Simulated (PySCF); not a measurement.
# 2-methylsulfolene: runs on many settings

Aim: see how 2-methylsulfolene (`C[C@H]1C=CCS1(=O)=O`) answers to the choice of functional, basis, grid and SCF options.

Programs: PySCF 2.14.0, with density-fitted response routines of our own. Each step states its level of theory. These are calculated values for one molecule, in the gas phase or a continuum, unless marked as measured. Atoms are numbered from 0 throughout.

## 1. Starting geometry

16 atoms, charge 0, multiplicity 1; geometry from: GFN2-xTB.

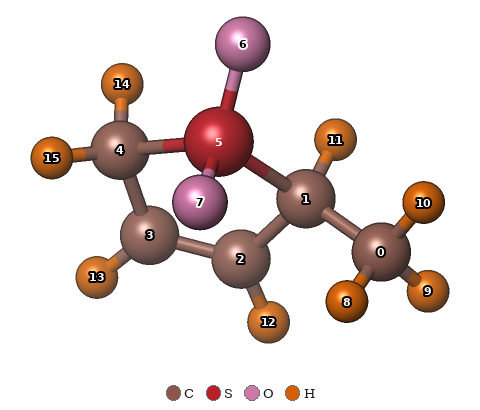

As it starts; carbon brown, sulfur red, oxygen pink, hydrogen orange, atoms numbered.

## 2. J couplings: PBE0/def2-SVPD in acetone

What the job is given:

```
{"job": {"kind": "j", "xc": "PBE0", "basis": "def2-SVPD", "solvent": "acetone", "grid": 3}, "charge": 0, "multiplicity": 1}
C      2.070922     0.212258    -0.225240
C      0.668814    -0.322411    -0.414439
C      0.113631    -1.063019     0.744363
C     -1.167144    -0.876927     1.042699
C     -1.937239     0.054819     0.188723
S     -0.565803     1.049132    -0.534768
O     -0.842412     1.404463    -1.899646
O     -0.211883     2.109297     0.364611
H      2.084043     0.886597     0.628055
H      2.777367    -0.597960    -0.053352
H      2.379853     0.769895    -1.105847
H      0.556051    -0.865253    -1.353728
H      0.769577    -1.676068     1.342242
H     -1.637650    -1.331839     1.899979
H     -2.429322    -0.420358    -0.656100
H     -2.636403     0.676319     0.739133
```

Method: PBE0/def2-SVPD indirect spin-spin coupling, non-relativistic, IEF-PCM acetone.

The run is started by

```sh
OMP_NUM_THREADS=1 python probes_run.py task.json out
```

The driver reads the jobs from task.json and runs them one after another.

The log of the run:

```text
coarse grid: 14192 points
cycle   1  E = -742.7336881509  dE =  1.821e+00  |g| = 1.050e+00  |ddm| = 6.818e+00
cycle   2  E = -742.2873967784  dE =  4.463e-01  |g| = 1.860e+00  |ddm| = 3.888e+00
cycle   3  E = -742.9403016421  dE = -6.529e-01  |g| = 1.487e-01  |ddm| = 2.656e+00
cycle   4  E = -742.9453469645  dE = -5.045e-03  |g| = 5.282e-02  |ddm| = 3.939e-01
cycle   5  E = -742.9460551255  dE = -7.082e-04  |g| = 8.959e-03  |ddm| = 1.371e-01
cycle   6  E = -742.9460722080  dE = -1.708e-05  |g| = 3.530e-03  |ddm| = 2.712e-02
cycle   7  E = -742.9460748016  dE = -2.594e-06  |g| = 1.163e-03  |ddm| = 6.984e-03
final grid: 196104 points
cycle   8  E = -743.0433980738  dE = -3.076e-05  |g| = 1.101e-02  |ddm| = 1.482e-01
cycle   9  E = -743.0433676650  dE =  3.041e-05  |g| = 1.623e-02  |ddm| = 4.601e-02
cycle  10  E = -743.0434264024  dE = -5.874e-05  |g| = 2.170e-03  |ddm| = 2.520e-02
cycle  11  E = -743.0434273371  dE = -9.347e-07  |g| = 1.514e-04  |ddm| = 3.788e-03
cycle  12  E = -743.0434273413  dE = -4.246e-09  |g| = 7.479e-05  |ddm| = 5.536e-04
cycle  13  E = -743.0434273423  dE = -9.718e-10  |g| = 3.592e-05  |ddm| = 1.567e-04
cycle  14  E = -743.0434273426  dE = -2.449e-10  |g| = 8.888e-06  |ddm| = 6.024e-05
converged SCF energy = -743.0434273426

Indirect spin-spin couplings (Hz)
  i      j    bonds     total        FC       PSO       DSO        SD
  0 C    1 C    1     80.773    81.076    -0.570     0.268         -
  0 C    2 C    2     -3.793    -3.698    -0.133     0.038         -
  0 C    3 C    3      8.296     8.240     0.115    -0.059         -
  0 C    4 C    3     -0.189    -0.137     0.022    -0.074         -
  0 C    5 S    2     -1.647    -1.605    -0.059     0.016         -
  0 C    6 O    3     -0.003    -0.035     0.005     0.028         -
  0 C    7 O    3     -1.286    -1.324     0.054    -0.015         -
  0 C    8 H    1    159.481   157.826     0.819     0.836         -
  0 C    9 H    1    169.276   167.666     0.870     0.740         -
  0 C   10 H    1    157.056   155.370     0.907     0.779         -
  0 C   11 H    2     -7.072    -7.077     0.074    -0.070         -
  0 C   12 H    3      4.206     4.133    -0.011     0.084         -
  0 C   13 H    4     -1.055    -0.986     0.233    -0.302         -
  0 C   14 H    4      1.065     1.204     0.187    -0.326         -
  1 C    2 C    1     98.154    99.323    -1.483     0.314         -
  1 C    3 C    2     -5.688    -5.470    -0.250     0.031         -
  1 C    4 C    2     20.600    20.947    -0.386     0.040         -
  1 C    5 S    1      5.021     5.593    -0.655     0.083         -
  1 C    6 O    2     -3.984    -4.787     0.779     0.024         -
  1 C    7 O    2     -3.642    -4.050     0.388     0.020         -
  1 C    8 H    2     -9.985   -10.093    -0.004     0.112         -
  1 C    9 H    2     -5.054    -5.203     0.129     0.020         -
  1 C   10 H    2     -8.201    -8.209    -0.061     0.069         -
  1 C   11 H    1    187.643   186.105     0.209     1.330         -
  1 C   12 H    2      4.129     4.237    -0.025    -0.084         -
  1 C   13 H    3      9.268     9.429     0.254    -0.416         -
  1 C   14 H    3     -3.652    -3.542    -0.103    -0.008         -
  1 C   15 H    3      1.405     1.642     0.173    -0.410         -
  2 C    3 C    1    174.596   183.317    -8.964     0.244         -
  2 C    4 C    2     -6.797    -6.540    -0.275     0.018         -
  2 C    5 S    2      3.946     4.019    -0.100     0.027         -
  2 C    6 O    3     -0.542    -0.755     0.148     0.066         -
  2 C    7 O    3     -0.087    -0.006    -0.095     0.013         -
  2 C    8 H    3      2.653     2.574    -0.094     0.173         -
  2 C    9 H    3      3.497     3.500    -0.111     0.107         -
  2 C   10 H    3     11.867    11.985     0.238    -0.356         -
  2 C   11 H    2    -13.947   -13.935    -0.051     0.039         -
  2 C   12 H    1    216.113   215.282    -0.188     1.019         -
  2 C   13 H    2     -5.497    -3.824    -1.290    -0.383         -
  2 C   14 H    3     11.773    11.983    -0.037    -0.173         -
  2 C   15 H    3     10.843    11.048     0.204    -0.410         -
  3 C    4 C    1     95.887    97.036    -1.424     0.276         -
  3 C    5 S    2      3.106     3.160    -0.079     0.025         -
  3 C    6 O    3     -0.387    -0.606     0.152     0.066         -
  3 C    7 O    3     -0.181    -0.103    -0.092     0.014         -
  3 C    8 H    4     -0.459    -0.437     0.081    -0.103         -
  3 C    9 H    4     -0.530    -0.471     0.199    -0.259         -
  3 C   10 H    4      0.849     0.936     0.271    -0.358         -
  3 C   11 H    3     10.742    10.934    -0.049    -0.143         -
  3 C   12 H    2     -5.328    -3.665    -1.283    -0.380         -
  3 C   13 H    1    216.563   215.739    -0.131     0.954         -
  3 C   14 H    2    -14.954   -14.957     0.049    -0.045         -
  3 C   15 H    2    -10.299   -10.129    -0.118    -0.053         -
  4 C    5 S    1      4.804     5.332    -0.603     0.075         -
  4 C    6 O    2     -4.581    -5.435     0.823     0.030         -
  4 C    7 O    2     -4.735    -5.320     0.559     0.026         -
  4 C    9 H    4      1.339     1.466     0.186    -0.314         -
  4 C   10 H    4     -0.385    -0.210     0.178    -0.354         -
  4 C   11 H    3     -3.596    -3.490    -0.094    -0.012         -
  4 C   12 H    3      9.248     9.424     0.275    -0.451         -
  4 C   13 H    2      4.578     4.733     0.031    -0.186         -
  4 C   14 H    1    185.857   184.388     0.370     1.099         -
  4 C   15 H    1    191.066   189.702     0.306     1.058         -
  5 S    8 H    3      2.007     2.013    -0.066     0.060         -
  5 S    9 H    3      6.882     6.867     0.095    -0.080         -
  5 S   10 H    3      0.921     0.915    -0.045     0.051         -
  5 S   11 H    2      0.432     0.453    -0.101     0.079         -
  5 S   12 H    3      4.912     4.901     0.097    -0.085         -
  5 S   13 H    3      4.952     4.945     0.093    -0.085         -
  5 S   14 H    2      0.263     0.301    -0.101     0.062         -
  5 S   15 H    2     -2.489    -2.500    -0.022     0.034         -
  6 O    9 H    4     -0.264    -0.355    -0.100     0.191         -
  6 O   11 H    3     -0.241    -0.191     0.038    -0.088         -
  6 O   12 H    4     -0.663    -0.867    -0.068     0.271         -
  6 O   13 H    4     -0.656    -0.859    -0.064     0.267         -
  6 O   14 H    3     -0.307    -0.289     0.056    -0.074         -
  6 O   15 H    3      0.213     0.016     0.011     0.185         -
  7 O    8 H    4     -0.256    -0.147     0.161    -0.269         -
  7 O   11 H    3     -0.427    -0.831     0.042     0.361         -
  7 O   12 H    4     -0.317    -0.344    -0.116     0.142         -
  7 O   13 H    4     -0.278    -0.310    -0.106     0.138         -
  7 O   14 H    3     -1.292    -1.714     0.065     0.356         -
  7 O   15 H    3     -0.018    -0.096     0.108    -0.030         -
  8 H    9 H    2    -14.490   -14.143     1.957    -2.304         -
  8 H   10 H    2    -14.129   -13.894     1.836    -2.071         -
  8 H   11 H    3     10.134    10.769     1.832    -2.467         -
  8 H   14 H    5     -0.653    -0.073     0.872    -1.452         -
  8 H   15 H    5     -0.398    -0.006     0.540    -0.932         -
  9 H   10 H    2    -14.499   -14.118     2.047    -2.428         -
  9 H   11 H    3      2.301     2.281     0.455    -0.435         -
  9 H   12 H    4      0.174    -0.226    -0.755     1.155         -
  9 H   14 H    5     -0.609    -0.240     0.784    -1.153         -
  9 H   15 H    5      0.332     0.790     0.910    -1.368         -
 10 H   11 H    3      3.699     3.459     0.043     0.196         -
 10 H   12 H    4     -0.384    -0.043     1.137    -1.478         -
 10 H   14 H    5     -0.323     0.152     0.688    -1.163         -
 10 H   15 H    5     -0.345     0.251     0.872    -1.468         -
 11 H   12 H    3      2.153     2.409     1.015    -1.272         -
 11 H   13 H    4     -4.530    -4.041     1.132    -1.621         -
 11 H   14 H    4      3.990     3.741    -0.469     0.718         -
 11 H   15 H    4      0.622     1.311     1.123    -1.812         -
 12 H   13 H    3      8.525     8.832     0.218    -0.525         -
 12 H   14 H    4     -4.930    -4.426     1.164    -1.668         -
 12 H   15 H    4     -1.705    -1.192     1.240    -1.753         -
 13 H   14 H    3      2.413     2.698     1.098    -1.383         -
 13 H   15 H    3      4.754     4.625     0.293    -0.164         -
 14 H   15 H    2    -15.690   -15.590     1.860    -1.960         -
```

It took 90 s on 1 thread of Arm Neoverse N1, shared host; peak memory 1.1 GiB.

The basis is not made for couplings: without tight functions at the nuclei these values are rough.

Couplings of 1 Hz or more over one to four bonds, nine at most for each number, with means over like pairs (isotopes 13C, 1H, 17O, 33S):

```tsv
pair	bonds	J (Hz)	Fermi contact (Hz)	dihedral (°)
C3–H13	1	216.6	215.7	–
C2–H12	1	216.1	215.3	–
C4–H15	1	191.1	189.7	–
C1–H11	1	187.6	186.1	–
C4–H14	1	185.9	184.4	–
C2–C3	1	174.6	183.3	–
C0–H8	1	161.9	160.3	–
C1–C2	1	98.2	99.3	–
C3–C4	1	95.9	97.0	–
C1–C4	2	20.6	20.9	–
H14–H15	2	-15.7	-15.6	–
C3–H14	2	-15.0	-15.0	–
H8–H9	2	-14.4	-14.1	–
C2–H11	2	-13.9	-13.9	–
C3–H15	2	-10.3	-10.1	–
C1–H8	2	-7.7	-7.8	–
C0–H11	2	-7.1	-7.1	–
C2–C4	2	-6.8	-6.5	–
C2–H14	3	11.8	12.0	91
C2–H15	3	10.8	11.0	-141
C3–H11	3	10.7	10.9	-89
C1–H13	3	9.3	9.4	-177
C4–H12	3	9.2	9.4	176
H12–H13	3	8.5	8.8	0
C0–C3	3	8.3	8.2	141
C2–H8	3	6.0	6.0	–
H8–H11	3	5.4	5.5	–
H12–H14	4	-4.9	-4.4	–
H11–H13	4	-4.5	-4.0	–
H11–H14	4	4.0	3.7	–
H12–H15	4	-1.7	-1.2	–
C0–H14	4	1.1	1.2	–
C0–H13	4	-1.1	-1.0	–
```

Means hide unlike values in this fixed geometry: C1–H8 from -10.0 to -5.1 Hz; C2–H8 from 2.7 to 11.9 Hz; H8–H11 from 2.3 to 10.1 Hz. They hold only if the pairs exchange fast.

The spin-dipole term was not solved, so all couplings lack that part.

The response was solved for the nuclei of C, H alone, so couplings that need other nuclei can be missing.

Quadrupole couplings from the field gradients of the same density:

```tsv
atom	isotope	eQq/h (MHz)	η
O6	17O	-7.546	0.04
O7	17O	-7.448	0.01
S5	33S	2.052	0.53
```

[end of part 1 of 2]
